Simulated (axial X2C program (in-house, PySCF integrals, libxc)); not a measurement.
AlH: relativistic diatomic calculation

- system: AlH, single determinant with M_S = 1 and |Λ| = 1 (not the lowest found).
- method: PBE0, spin-free X2C-1e, Al dyall-v3z, H dyall-v3z (cores contracted) (axial X2C program (in-house, PySCF integrals, libxc))

The input:
```
{"zs": [13, 1], "q": 0, "bas": ["dyall-v3z", "dyall-v3z"], "levels": ["PBE0", "HF", "B97-3"], "cc": true, "r0": 1.58, "thr": -2.0, "nmax": 90, "npts": 10, "nst": 2, "ntry": 6}
```

The line is the task of a batch: nuclear charges, charge, bases, the levels to run, a first guess of the distance and further settings. This report covers PBE0 without spin-orbit coupling. The log is that of the reference distance 1.669 Å, started from orbitals converged before.

Hardware: 1 thread of Intel Xeon (Sapphire Rapids), 16 GiB of memory available, shared host.

The run was one of a batch that the task file lists, launched with:
```bash
python <driver script> task.json out
```

Log:
```
spin-free X2C-1e  PBE0
basis functions 66  fitting functions 403  grid points 4354
iter        total energy     max residual
   1       -243.243666221     5.60e-05
   2       -243.243666279     3.35e-05
   3       -243.243666294     9.22e-06
   4       -243.243666295     3.84e-06
converged
one-electron -345.93923603  Coulomb 117.43821617  exact exchange -4.61657639  xc functional -14.24788175  nuclear repulsion 4.12181171
```

The points of the curve:

```csv
R (Å),E (hartree),"dipole (D; origin at the first atom, positive when the second is positive)",highest filled (eV),lowest empty (eV)
1.452,−243.238135,−0.41,−4.25,−3.38
1.519,−243.242574,−0.47,−4.26,−3.45
1.569,−243.244083,−0.52,−4.26,−3.50
1.619,−243.244364,−0.56,−4.26,−3.56
1.669,−243.243666,−0.61,−4.26,−3.61
1.727,−243.241894,−0.65,−4.26,−3.66
1.786,−243.239358,−0.68,−4.26,−3.71
1.861,−243.235349,−0.71,−4.25,−3.77
1.953,−243.229853,−0.73,−4.23,−3.81
```

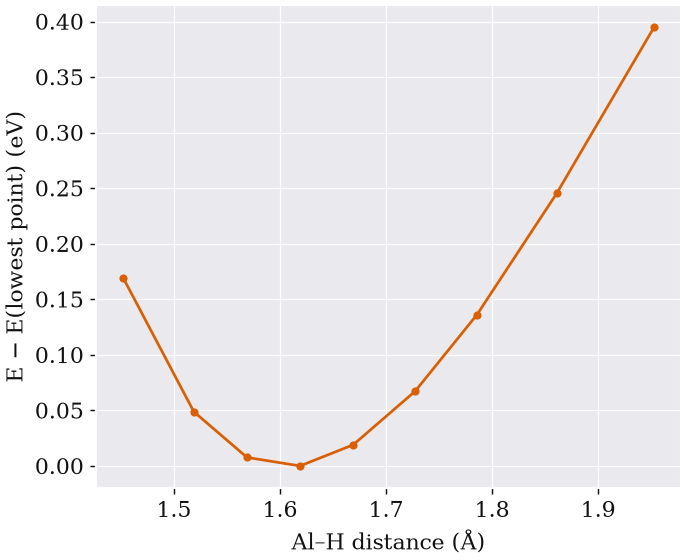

Energy at 9 bond lengths, for one set of occupations held fixed; the line joins the points. A polynomial of degree 6 through 9 points gives rₑ = 1.607 Å, ωₑ = 1772 cm⁻¹, ωₑxₑ = 43 cm⁻¹ and Bₑ = 6.722 cm⁻¹. The minimum lies 1.26 eV below Al + H, each computed as one determinant at the same level.

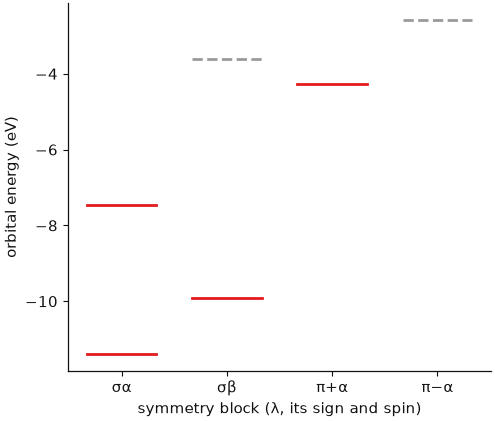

Orbital energies near the frontier at 1.67 Å, filled (solid) and empty (dashed); a label such as π−α means λ = −1 and α spin. The highest filled orbital (π+α; 97 % Al p, 2 % H p) lies at −4.26 eV, the lowest empty one (σβ; 42 % Al p, 39 % Al s) at −3.61 eV.

Key numbers:

| quantity | value |
| --- | --- |
| outcome | converged |
| bond length rₑ | 1.607 Å |
| ωₑ | 1772 cm⁻¹ |
| energy at the minimum | −243.24439 hartree |
| depth below the fragments | 1.26 eV |
| largest ⟨S²⟩ along the curve | 2.01 |
| wall time | 0.99 s |
| peak memory | 0.25 GiB |

Notes:

Caveats: 9 of the 10 points asked for were kept.
